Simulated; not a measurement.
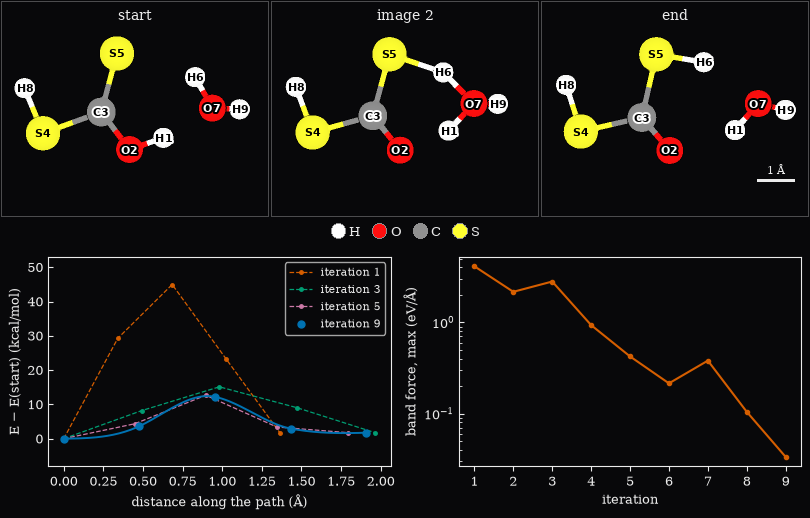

A nudged-elastic-band calculation for CH$_{4}$O$_{2}$S$_{2}$. Images are numbered from 0 (start) to 4 (end). The plot follows the band through its iterations. A ball-and-stick model, seen at a tilt.

These are results of RKS BHLYP-D4/def2-SVP, not measurements. Run with 3 movable images; climbing image.

How did the profile develop, and is the result final?

The run is converged, with reservations. The band converged in 9 iterations. The largest component of the band force went from 4.1 to 0.034 eV/Å. No image climbed, so unless symmetry puts the highest image on the saddle point, the true maximum along this path can be higher. The largest force component is 0.54 eV/Å at the start and 0.74 eV/Å at the end; unless such forces sit on atoms held in place, that end is no minimum, and the barrier measured from it can be far off. The first iteration put the highest image at 45.0 kcal/mol. The energy climbs by 12.2 kcal/mol to image 2 and then falls by 10.4 kcal/mol, so the end point sits at +1.8 kcal/mol.

Cost: 57 s on 4 threads of Arm Neoverse V1, with other jobs on the host.
